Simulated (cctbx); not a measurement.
# Structure factors of ZnSnAs₂: free atoms against the crystal

ZnSnAs₂ in the tetragonal space group I4̄2d, with a = 5.933 Å and c = 11.915 Å. Static structure factors of the conventional cell, from a density by PBE in GPAW (a 450 eV cutoff and 5 × 5 × 5 k-points), are set against those of free spherical atoms at the same places. The geometry is the one relaxed with PBE. The right panel gives the relative changes of the structure factors for X-rays and for electrons, without the weakest reflections.

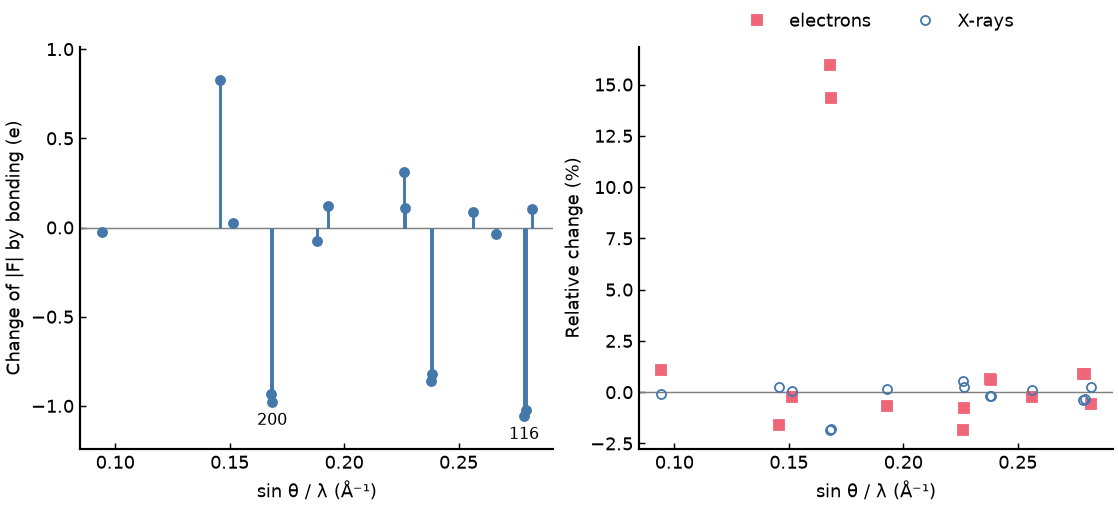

Among the reflections shown the largest change is on 116: |F| goes from 294.36 to 293.30 e, a change of −0.4 %. Electrons feel the nuclei and the electrons together, and at low angles the two nearly cancel, so the same change of density weighs more: for electrons the structure factor of 004 changes by 15.9 %, for X-rays by −1.9 %.

| reflection | d (Å) | free atoms (e) | crystal (e) | change (e) |
| --- | --- | --- | --- | --- |
| 101 | 5.311 | 34.32 | 34.30 | −0.027 |
| 112 | 3.430 | 359.07 | 359.90 | 0.826 |
| 103 | 3.300 | 65.30 | 65.33 | 0.025 |
| 004 | 2.979 | 50.18 | 49.24 | −0.935 |
| 200 | 2.966 | 54.95 | 53.98 | −0.976 |
| 202 | 2.655 | 4.67 | 4.60 | −0.075 |
| 211 | 2.590 | 69.00 | 69.12 | 0.118 |
| 105 | 2.211 | 58.93 | 59.24 | 0.311 |

The structure is taken as given: this run doesn't tell whether it is the form that the compound takes at room conditions.

Unless a measurement is named, the values are calculated.

Wall times in the study that this comes from, which may hold more runs than are used here (ZnSnAs2), on shared hosts:

| program | run | level | atoms | k-mesh | cutoff | hardware | wall time |
| --- | --- | --- | --- | --- | --- | --- | --- |
| GPAW | SCF and density | PBE | 8 | 5×5×5 | 450 eV | 4 MPI ranks of Intel Xeon Platinum 8488C (Sapphire Rapids) | 44 s |
| cctbx | structure factors | – | – | – | – | 1 thread of Intel Xeon Platinum 8488C (Sapphire Rapids) | 0.33 s |

Each time is that of one step. Some steps read the files of earlier runs, which need not all be listed here.
